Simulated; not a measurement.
C2H4OS: several calculations on one system

Part 1: Relaxation

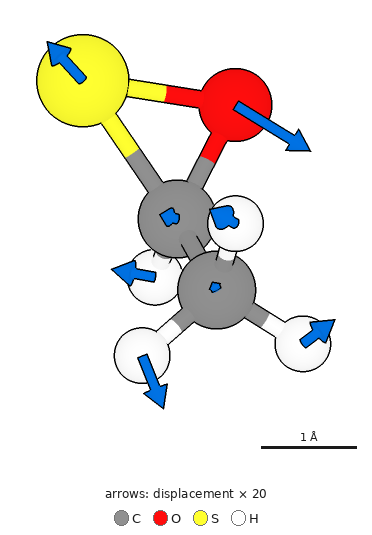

This is a relaxation of C2H4OS. The starting structure is drawn; blue arrows show the displacements, magnified 20 times. The two geometries are superimposed by the best rigid fit.

Style: ball-and-stick. Shown from a free direction.

The run was meant to prepare an end point of a later path (torsion) calculation, from a guessed geometry; whether the relaxed structure still is that end point isn't judged here.

Computed with RKS PBE0-D4/def2-SVP.

Input file:
```yaml
crystal:
  periodic: [false, false, false]
  atoms:
    - { symbol: C, position_ang: [0.12914, 0.73891, -0.4516] }
    - { symbol: C, position_ang: [-0.3336, -0.4323, 0.36301] }
    - { symbol: O, position_ang: [0.49486, -0.92232, 1.34794] }
    - { symbol: S, position_ang: [0.38126, -2.02551, 0.0786] }
    - { symbol: H, position_ang: [-0.05795, 1.66023, 0.0983] }
    - { symbol: H, position_ang: [-0.41262, 0.77573, -1.39392] }
    - { symbol: H, position_ang: [1.19509, 0.65559, -0.64953] }
    - { symbol: H, position_ang: [-1.39619, -0.45032, 0.60721] }
basis:
  gaussian: { orbitals: def2-SVP }
hamiltonian:
  xc: pbe0
  dispersion: d4
relax:
  f_tol: 0.015
  max_steps: 40
output:
  orbitals: {}
```

Run as
```bash
dft run input.yaml --threads 1 --pin off --max-ram 2048MiB --backend cpu --events-out ev --progress --plain --runs-dir out
```

Which element moves most?

Answer. Oxygen: up to 0.047 Å, against 0.031 Å for hydrogen.

What happened in the run?

Answer. O3 moves most after the best rigid fit: 0.047 Å. By element the largest moves are O 0.047 Å, H 0.031 Å, S 0.030 Å, C 0.011 Å. Near-neighbour distances that change, for instance: O3–S4 1.686 → 1.747 Å, C2–S4 1.769 → 1.789 Å, C1–H5 1.089 → 1.102 Å, C1–C2 1.500 → 1.495 Å. Among the angles between lasting bonds that change: O3–C2–S4 63.4° → 65.5°. The energy falls by 0.060 eV in 4 geometry steps. Largest force component: 1.2 eV/Å at the start, 0.011 eV/Å at the end. The run took 17 s on 1 thread of Arm Neoverse V1, on a shared host, peak memory 0.15 GiB.

Part 2: Relaxation

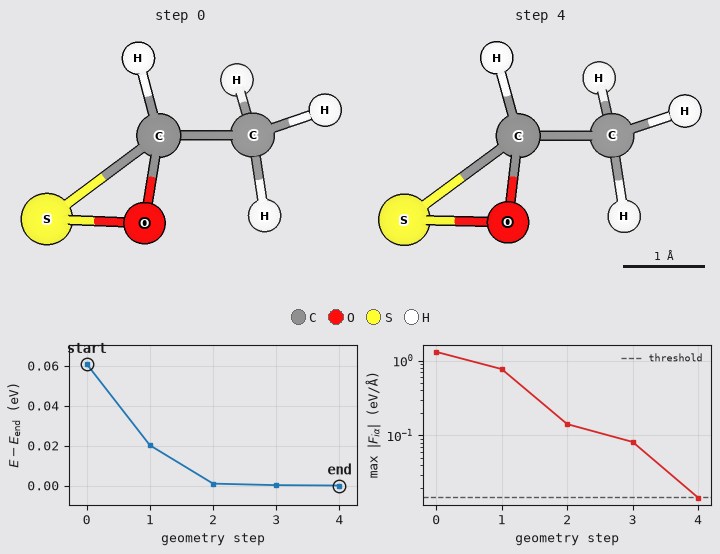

First and last geometry of a relaxation of C2H4OS, with the history of the run. The picture is a ball-and-stick view, seen from a free direction.

The run was meant to prepare an end point of a later path (torsion) calculation, from a guessed geometry; whether the relaxed structure still is that end point isn't judged here.

All numbers below come from an electronic-structure code, RKS PBE0-D4/def2-SVP.

The input:
```yaml
crystal:
  periodic: [false, false, false]
  atoms:
    - { symbol: C, position_ang: [0.12914, 0.73891, -0.4516] }
    - { symbol: C, position_ang: [-0.3336, -0.4323, 0.36301] }
    - { symbol: O, position_ang: [-1.4898, -0.30988, 1.10109] }
    - { symbol: S, position_ang: [-0.15151, -0.39347, 2.12243] }
    - { symbol: H, position_ang: [-0.05795, 1.66023, 0.0983] }
    - { symbol: H, position_ang: [-0.41262, 0.77573, -1.39392] }
    - { symbol: H, position_ang: [1.19509, 0.65559, -0.64953] }
    - { symbol: H, position_ang: [-0.1786, -1.41372, -0.08627] }
basis:
  gaussian: { orbitals: def2-SVP }
hamiltonian:
  xc: pbe0
  dispersion: d4
relax:
  f_tol: 0.015
  max_steps: 40
```

Command:
```bash
dft run input.yaml --threads 1 --pin off --max-ram 2048MiB --backend cpu --events-out ev --progress --plain --runs-dir out
```

Q: Did the run converge, and what did it change?

A: It converged. After 4 geometry steps the energy has fallen by 0.061 eV. The largest force component goes from 1.3 to 0.015 eV/Å. O3 moves most after the best rigid fit: 0.048 Å. By element the largest moves are O 0.048 Å, H 0.036 Å, S 0.033 Å, C 0.012 Å. Near-neighbour distances that change, for instance: O3–S4 1.686 → 1.747 Å, C2–S4 1.769 → 1.789 Å, C1–H5 1.089 → 1.098 Å, C1–C2 1.500 → 1.495 Å. Among the angles between lasting bonds that change: O3–C2–S4 63.4° → 65.5°.

```csv
step,"E − E(0), eV","largest force component, eV/Å"
0,0.0000,1.3081
1,-0.0407,0.7702
2,-0.0599,0.1418
3,-0.0607,0.0820
4,-0.0609,0.0148
```

Part 3: Path

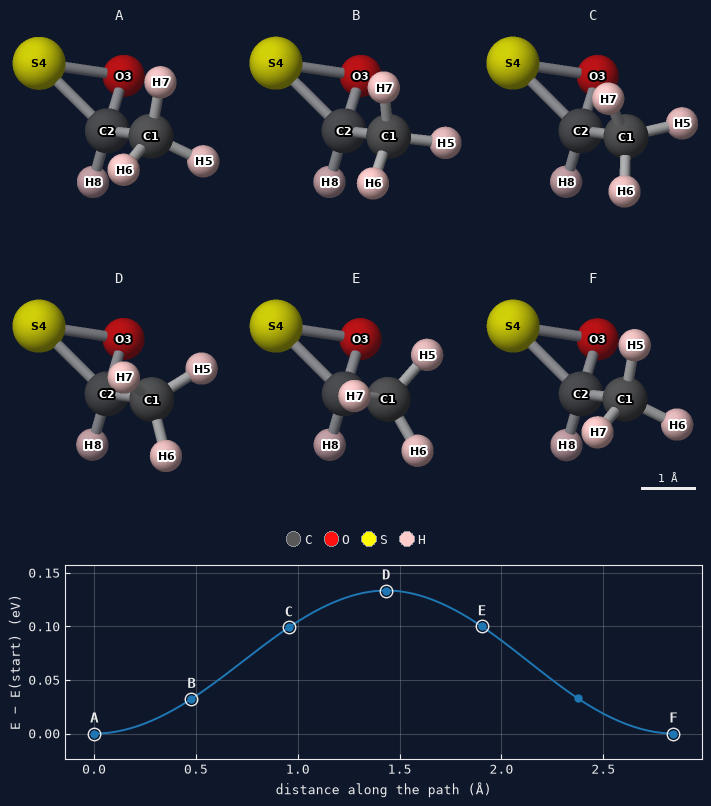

A search for the minimum-energy path of C2H4OS by the nudged elastic band. Images are numbered from 0 (start) to 6 (end). Frames A to F are images 0, 1, 2, 3, 4, 6. A ball-and-stick model, seen from a free direction.

Level of theory: RKS PBE0-D4/def2-SVP. Set-up: 5 movable images; climbing image; force threshold 0.05 eV/Å; iteration limit 60; starting path through a guess of the saddle point.

What happens along the path, and what is the barrier?

Answer. The two ends have the same energy, and the highest point, image 3, lies 0.134 eV above the start. The motion is a rotation about the C1–C2 bond by about 120°. No bond forms or breaks between the ends. The band converged in 5 iterations. The largest component of the band force went from 2.1 to 0.04 eV/Å. The climbing image converged on the top of the path. Its vibrational analysis gives one imaginary mode (235i cm⁻¹), as a transition state must have.

The run took 84 s on 1 thread of Arm Neoverse V1, on a shared host, peak memory 0.25 GiB.
